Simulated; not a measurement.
# Atomic motion in the optical modes of GaBi

GaBi (space group P6₃/mmc, No. 194), a = 4.185 Å and c = 6.826 Å. Drawn are two of the zone-centre modes. The arrows give direction and relative size of each atom's displacement. Modes computed with PBEsol by linear response (a plane-wave cutoff of 420 eV and 12 × 12 × 6 k-points), at the computed lattice constants.

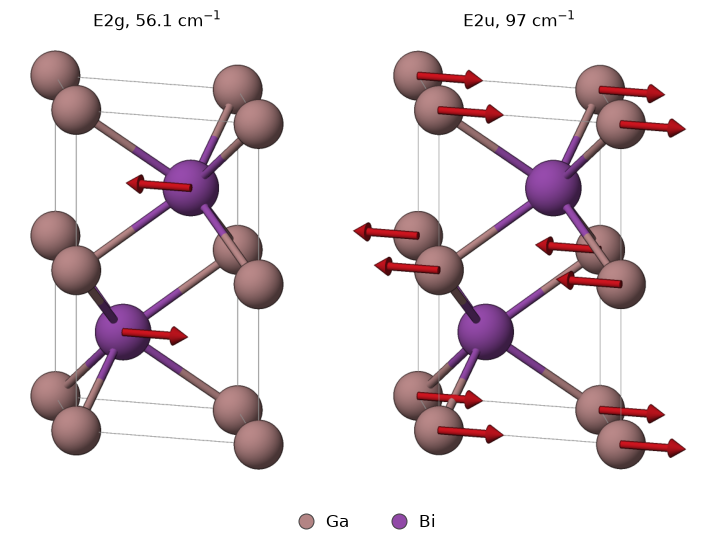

The E2g mode at 56.1 cm⁻¹ is twofold, so the motion can also point elsewhere; in it the Ga atoms stay at rest and the Bi atoms move. The E2u mode at 97 cm⁻¹ is twofold, so the motion can also point elsewhere; in it only Ga atoms move.

Away from the zone centre this structure has imaginary frequencies with PBEsol, so it isn't stable at this level.

The structure was drawn up for calculations; no measured crystal of this kind stands behind it.

Cost of the run (DFPT phonons, PBEsol, GaBi, 4 atoms, k-mesh 12×12×6, cutoff 420 eV): 3.4 min of wall time on 4 threads of Arm Neoverse N1, shared host.
